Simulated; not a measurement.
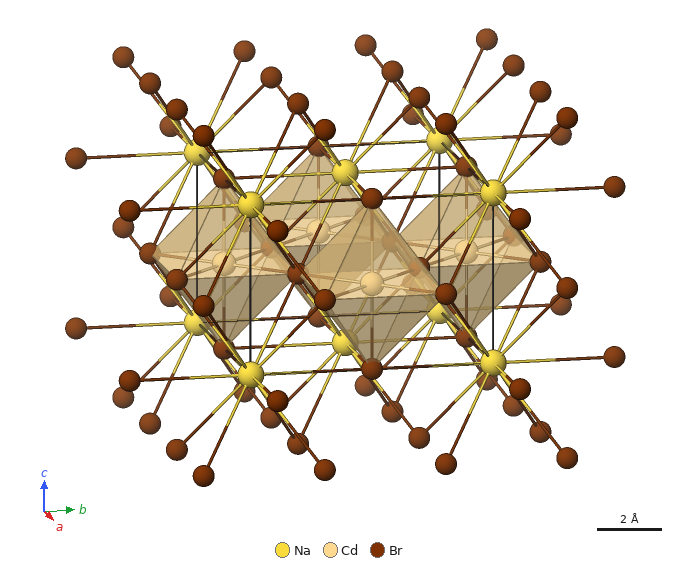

An orthographic polyhedral view of the structure, slightly off an axis. One conventional unit cell is framed, with atoms on its boundary repeated. Some atoms of the next cells are drawn as well.

NaCdBr₃, space group Cmmm (No. 65), a = 7.669 Å, b = 7.785 Å, c = 5.464 Å, α = 90.00°, β = 90.00°, γ = 90.00°. It derives from a structure type filled with these elements by a generator (whether the compound takes this form wasn't checked). The cell was then strained or its atoms displaced on purpose. An electronic-structure calculation with the program was run on it.

This one geometry was computed with an electronic-structure code (DFT, plane waves, PAW) at three levels of theory: PBE, r2SCAN and HSE06. It was relaxed with r2SCAN and then strained.

Q: How does the band gap change with the level of theory?

A: PBE: a gap of 0.83 eV, indirect; r2SCAN: a gap of 1.49 eV, indirect; HSE06: a gap of 1.97 eV, indirect.

Q: Collect the results in a table.

A:
| level | cutoff (eV) | k-mesh of the run's cell | gap (eV) | pressure (GPa) |
| --- | --- | --- | --- | --- |
| PBE | 420 | 6×6×6 | 0.83 | 0.8 |
| r2SCAN | 500 | 6×6×6 | 1.49 | 0.0 |
| HSE06 | 420 | 4×4×4 | 1.97 | 0.2 |

Gaps are taken on the k-mesh, the band path or extra points of each run.

Wall times with 5 atoms in the input: PBE single point, 9.5 s; r2SCAN single point, 19 s; HSE06 single point, 3.6 min. They ran on 2 threads of Arm Neoverse V1. Launch command: `dft run input.yaml --threads 2 --pin off --max-ram 2211MiB --backend cpu --events-out ev --progress --plain --runs-dir out`. Each time covers all that its run computed. The hosts were shared, and the program was a development build.
